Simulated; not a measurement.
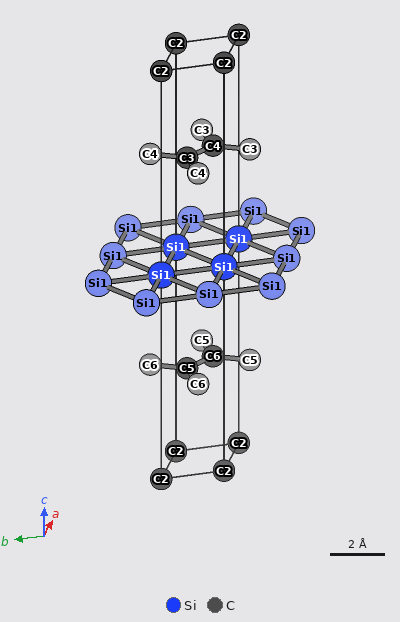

**Figure 1.** The input geometry (ball-and-stick view of the cell of the calculation, seen at an oblique angle; neighbours outside the cell are drawn fainter; atoms are numbered from 1 in the order of the input).

## Single-point calculation, with input and output: SiC₅

System: SiC₅ (6 atoms in the cell).
Method: DFT, PBE, plane waves, PAW, no spin polarisation.

The structure was made by a generator, so it may or may not be a known phase. Figures and captions count atoms from 1; the log counts them from 0 in places.

## Input file
```yaml
crystal:
  lattice:
    - [2.4395025953, 0.0, 0.0]
    - [-1.2197512976, 2.1126712202, 0.0]
    - [0.0, 0.0, 16.8385504802]
  atoms:
    - { symbol: Si, position: [0.0, 0.0, 0.5] }
    - { symbol: C, position: [0.0, 0.0, 0.0] }
    - { symbol: C, position: [0.3333333333, 0.6666666667, 0.7581623312] }
    - { symbol: C, position: [0.6666666667, 0.3333333333, 0.7581623312] }
    - { symbol: C, position: [0.3333333333, 0.6666666667, 0.2418376688] }
    - { symbol: C, position: [0.6666666667, 0.3333333333, 0.2418376688] }
basis:
  ecutwfc: 420
  xc_grid: 2
kpoints:
  mp_grid: { grid: [27, 27, 6] }
hamiltonian:
  xc: pbe
scf:
  occupations: { method: gaussian, width: 0.01 }
output:
  forces: true
  eigenvalues: true
  stress: true
```

Machine: 1 thread of Intel Xeon @ 2.50GHz (Skylake/Cascade Lake), 189 GiB of memory available, shared host.

Launch command:
```bash
dft run input.yaml --threads 1 --pin off --max-ram 2560MiB --backend cpu --events-out ev --progress --plain --runs-dir out
```

## Output
```
Engine: dft, x86_64-unknown-linux-gnu
Pseudopotentials: kind: paw
Pseudopotential: Si, paw, valence charge 4, recommended cutoff 420 eV (normal), Si.paw
Pseudopotential: C, paw, valence charge 4, recommended cutoff 420 eV (normal), C.paw
Functional definition: PBE
  parameter kappa = 0.804
  parameter beta = 0.06672455060314922
  exchange = pbe_x(kappa = kappa, mu = beta*pi^2/3)
  correlation = pbe_c(beta = beta)
Crystal: 6 atoms, lattice volume = 86.784 Å³
Basis set: ecut = 420 eV, 1635 PW (Γ), exchange–correlation on 36×36×240 points (8 copies of the dense FFT grid, shifted against one another)
Bands: 18, of which v1, the nominal top of the filled ones, is band 12 counted from 1 (11 counted from 0)
Symmetry: 24 space group operations
Space group: P6/mmm (ITA 191), of the structure as read, at distance tolerance 4.4e-5 Å
k-points: 300 of 4374
Non-local potential: Si, projectors of the file, l = 0: 2, l = 1: 2, l = 2: 2
Non-local potential: C, projectors of the file, l = 0: 2, l = 1: 2, l = 2: 1
PAW form: soft (Blöchl's): semilocal exchange-correlation on the pseudo side does not see the compensation charge
PAW one-centre angular grid: Si, 110 points (default); XC on 64 Gauss nodes
PAW one-centre angular grid: C, 110 points (default); XC on 64 Gauss nodes
Initial density: superposition of atomic densities (neutral atoms: chi_scale 0, normalization atom), corrected by the library's trained network
Initial wavefunctions: pseudopotential atomic-orbital guess
Functional: x = pbe(κ = 0.804, μ = 0.2195149727645171), c = pbe(β = 0.06672455060314922)
SCF iter   1: F=—  HF=-1884.154980 eV  |F-HF|=—  |Δ(HF+E_count)|=         —  Δρ=2.18e-2  dr2=8.73e0  ethr=1.77e-3  ⟨swp⟩=7.2  Hψ=32507  notcnv=0
preconditioner: auto → LDOS  [metal: Δε(μ)=0.008 eV  Ē_g=11.130 eV  σ=0.010 eV  W_gap=0.43  n_scr=10 (ndim 8)  ℏωp=19.5 eV  f_vac=0.150  D(μ)=3.44/eV (n_scr^D=14)  β→1.0]
SCF iter   2: F=—  HF=-1884.003999 eV  |F-HF|=—  |Δ(HF+E_count)|=   1.51e-1  Δρ=1.12e-2  dr2=1.30e0  ethr=1.77e-3  ⟨swp⟩=2.0  Hψ=8498  notcnv=0  defer=306
preconditioner: auto → none  [insulator: Δε(μ)=0.049 eV  Ē_g=11.239 eV  σ=0.010 eV  W_gap=1.00  n_scr=10 (ndim 8)  ℏωp=19.5 eV  f_vac=0.140  D(μ)=0.01/eV (n_scr^D=0)  ε∞_Penn≈4.0  β→0.5]
SCF iter   3: F=—  HF=-1884.932856 eV  |F-HF|=—  |Δ(HF+E_count)|=   9.29e-1  Δρ=3.97e-2  dr2=3.58e1  ethr=1.77e-3  ⟨swp⟩=2.6  Hψ=9453  notcnv=0  defer=336  recentre
SCF iter   4: F=—  HF=-1883.956186 eV  |F-HF|=—  |Δ(HF+E_count)|=   9.77e-1  Δρ=4.52e-3  dr2=5.77e-2  ethr=1.77e-3  ⟨swp⟩=2.0  Hψ=8699  notcnv=0  defer=272
SCF iter   5: F=—  HF=-1883.947810 eV  |F-HF|=—  |Δ(HF+E_count)|=   8.38e-3  Δρ=2.73e-3  dr2=1.17e-1  ethr=2.40e-4  ⟨swp⟩=2.1  Hψ=8531  notcnv=0  defer=407
SCF iter   6: F=—  HF=-1883.948805 eV  |F-HF|=—  |Δ(HF+E_count)|=   9.95e-4  Δρ=3.76e-3  dr2=2.37e-1  ethr=2.40e-4  ⟨swp⟩=1.8  Hψ=5656  notcnv=0  defer=411
SCF iter   7: F=—  HF=-1883.944508 eV  |F-HF|=—  |Δ(HF+E_count)|=   4.30e-3  Δρ=1.79e-3  dr2=4.15e-2  ethr=2.40e-4  ⟨swp⟩=1.1  Hψ=7702  notcnv=0  defer=419
SCF iter   8: F=—  HF=-1883.949777 eV  |F-HF|=—  |Δ(HF+E_count)|=   5.27e-3  Δρ=2.56e-3  dr2=7.30e-2  ethr=1.73e-4  ⟨swp⟩=1.1  Hψ=5050  notcnv=0  defer=419
SCF iter   9: F=—  HF=-1883.944394 eV  |F-HF|=—  |Δ(HF+E_count)|=   5.38e-3  Δρ=1.47e-3  dr2=2.03e-2  ethr=1.73e-4  ⟨swp⟩=1.0  Hψ=5058  notcnv=0  defer=419
SCF iter  10: F=—  HF=-1883.943938 eV  |F-HF|=—  |Δ(HF+E_count)|=   4.57e-4  Δρ=1.58e-3  dr2=3.49e-2  ethr=8.46e-5  ⟨swp⟩=1.1  Hψ=7623  notcnv=0  defer=416
SCF iter  11: F=—  HF=-1883.943255 eV  |F-HF|=—  |Δ(HF+E_count)|=   6.82e-4  Δρ=5.73e-4  dr2=1.81e-3  ethr=8.46e-5  ⟨swp⟩=1.0  Hψ=5044  notcnv=0  defer=416
SCF iter  12: F=—  HF=-1883.943573 eV  |F-HF|=—  |Δ(HF+E_count)|=   3.18e-4  Δρ=8.52e-4  dr2=5.24e-3  ethr=7.53e-6  ⟨swp⟩=1.3  Hψ=5558  notcnv=0  defer=417
SCF iter  13: F=—  HF=-1883.943321 eV  |F-HF|=—  |Δ(HF+E_count)|=   2.53e-4  Δρ=8.23e-4  dr2=5.33e-3  ethr=7.53e-6  ⟨swp⟩=1.0  Hψ=4977  notcnv=0  defer=417
SCF iter  14: F=—  HF=-1883.943284 eV  |F-HF|=—  |Δ(HF+E_count)|=   3.66e-5  Δρ=7.16e-4  dr2=3.95e-3  ethr=7.53e-6  ⟨swp⟩=1.0  Hψ=4981  notcnv=0  defer=417
SCF iter  15: F=—  HF=-1883.943194 eV  |F-HF|=—  |Δ(HF+E_count)|=   8.98e-5  Δρ=1.34e-4  dr2=1.42e-4  ethr=7.53e-6  ⟨swp⟩=1.0  Hψ=4977  notcnv=0  defer=417
SCF iter  16: F=—  HF=-1883.943195 eV  |F-HF|=—  |Δ(HF+E_count)|=   6.22e-7  Δρ=1.07e-4  dr2=1.57e-4  ethr=5.91e-7  ⟨swp⟩=1.1  Hψ=5015  notcnv=0  defer=417
SCF iter  17: F=—  HF=-1883.943193 eV  |F-HF|=—  |Δ(HF+E_count)|=   2.06e-6  Δρ=7.33e-5  dr2=1.12e-4  ethr=5.91e-7  ⟨swp⟩=1.0  Hψ=4978  notcnv=0  defer=417
SCF iter  18: F=—  HF=-1883.943192 eV  |F-HF|=—  |Δ(HF+E_count)|=   2.71e-7  Δρ=3.66e-5  dr2=2.94e-5  ethr=4.66e-7  ⟨swp⟩=1.0  Hψ=4978  notcnv=0  defer=417
SCF iter  19: F=—  HF=-1883.943220 eV  |F-HF|=—  |Δ(HF+E_count)|=   2.78e-5  Δρ=1.41e-5  dr2=2.84e-6  ethr=1.22e-7  ⟨swp⟩=1.1  Hψ=5007  notcnv=0  defer=417
SCF iter  20: F=—  HF=-1883.943220 eV  |F-HF|=—  |Δ(HF+E_count)|=   2.75e-8  Δρ=3.30e-6  dr2=2.33e-7  ethr=1.18e-8  ⟨swp⟩=1.2  Hψ=5037  notcnv=0  defer=417
SCF iter  21: F=-1883.943220 eV  HF=-1883.943220 eV  |F-HF|=1.74e-8  |Δ(HF+E_count)|=   3.55e-9  Δρ=1.49e-6  dr2=1.80e-8  ethr=4.17e-10  ⟨swp⟩=8.9  Hψ=19088  notcnv=0
SCF 1 converged in 21 iterations: F = -1883.943220 eV  dr2 = 1.80e-8
  greatest PAW one-centre occupation: 0.767 electrons in one spin orbital (limit 2), on the C atom at site 1 (counted from 0), in its partial waves of l = 0
```

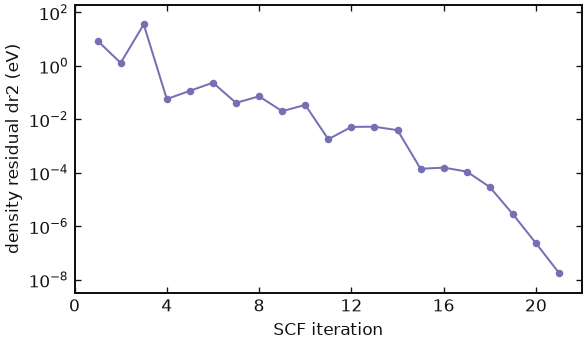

**Figure 2.** Convergence of the self-consistent field: density residual dr2 against the SCF iteration. The residual falls unevenly and jumps up by a factor of two or more 4 times on the way down.

```
SCF converged after 21 iterations
Free energy (F): -1883.943220 eV
Harris-Foulkes:  -1883.943220 eV  (|F-HF|=1.74e-8)
Internal energy: -1883.942847 eV  (E = F + TS)
E sigma→0 (E₀):  -1883.943034 eV
Entropy (-TS):   -0.000373 eV (-0.062 meV/atom)
Fermi energy:    3.430989 eV
--- Per-component energies (eV) ---
  E_band       = -98.410126
  E_kinetic    = 476.968644
  E_local      = -1496.484971  (includes V_loc(G=0)·N_el)
  E_nonlocal   = 164.497343
  E_hartree    = 563.823329
  E_xc         = -290.663312
  E_vxc        = -337.665187  (∫ρ·V_xc dr)
  E_paw        = -1006.942951  (= ΣΔE_a)
  E_vpaw       = -33.370764  (= ΣTr[D̂ρ^β])
  E_aug_tail   = 0.000038  (compensation charges beyond the density's cutoff)
  E_ewald      = -295.140967
  E_smearing   = -0.000373  (= −TS)
  E_closure    = 0.000000  (closes the sum)
  Σ components = -1883.943220   (vs F -1883.943220, Δ=0.00e0)
--- Forces (eV/Å), atoms counted from 1 ---
  atom   1  Si     0.00000000     0.00000000     0.00000000
  atom   2  C      0.00000000    -0.00000000     0.00000000
  atom   3  C     -0.00000000     0.00000000     0.00132973
  atom   4  C      0.00000000    -0.00000000     0.00132973
  atom   5  C     -0.00000000     0.00000000    -0.00132973
  atom   6  C      0.00000000    -0.00000000    -0.00132973
  max |Σ_I F_I| component: 2.96e-16 eV/Å
--- Stress (GPa, compression-positive) ---
       -0.332047       0.000000      -0.000000
        0.000000      -0.332047      -0.000000
       -0.000000      -0.000000       0.051081
  P = ⅓ Tr σ = -0.2043 GPa (-2.043 kbar)
--- Band table (eV; the first three rows and the last of 300) ---
  k-point 0: bands = ["-15.7533", "-15.7533", "-9.6580", "-8.3037", "-3.8162", "-3.7891", "-0.6855", "0.9865", "0.9865", "0.9868", "0.9868", "1.3001", "6.3071", "8.9025", "8.9025", "8.9931", "9.1354", "11.4887"]
  k-point 1: bands = ["-15.7533", "-15.7533", "-9.6580", "-8.3037", "-3.8145", "-3.7907", "-0.6853", "0.9865", "0.9865", "0.9867", "0.9867", "1.2995", "6.3169", "8.7155", "8.9025", "8.9025", "9.4937", "11.3319"]
  k-point 2: bands = ["-15.7533", "-15.7533", "-9.6580", "-8.3037", "-3.8101", "-3.7953", "-0.6848", "0.9866", "0.9866", "0.9868", "0.9868", "1.2985", "6.3373", "8.4906", "8.9025", "8.9025", "9.9637", "10.9515"]
  k-point 299: bands = ["-8.6739", "-8.6739", "-8.6739", "-8.6739", "-6.7815", "-6.7815", "-2.4390", "0.1659", "0.1659", "2.0054", "2.0054", "2.1947", "4.0438", "4.0438", "4.0438", "4.0438", "5.2380", "7.9631"]
```

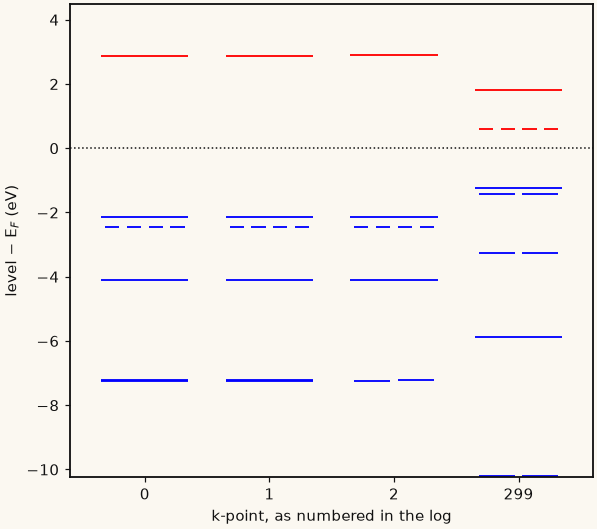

**Figure 3.** Kohn–Sham levels near the Fermi level (dotted) at the few k-points that the log prints; levels within 0.02 eV of each other stand side by side. The system is metallic on the full mesh.

## Key numbers

- outcome: converged
- space group (tolerance 0.01 Å): P6/mmm (191)
- electrons treated: 24
- free energy: −1883.9432 eV
- Fermi energy: 3.431 eV
- gap on the k-point mesh: none (metallic)
- pressure: −0.20 GPa
- largest force (length of the vector): 0.001 eV/Å
- wall time: 91 s
- peak memory: 0.64 GiB

Settings chosen away from the usual ones: kpoints.mp_grid.grid set to [27, 27, 6] (from [18, 18, 4]); basis.xc_grid set to 2.
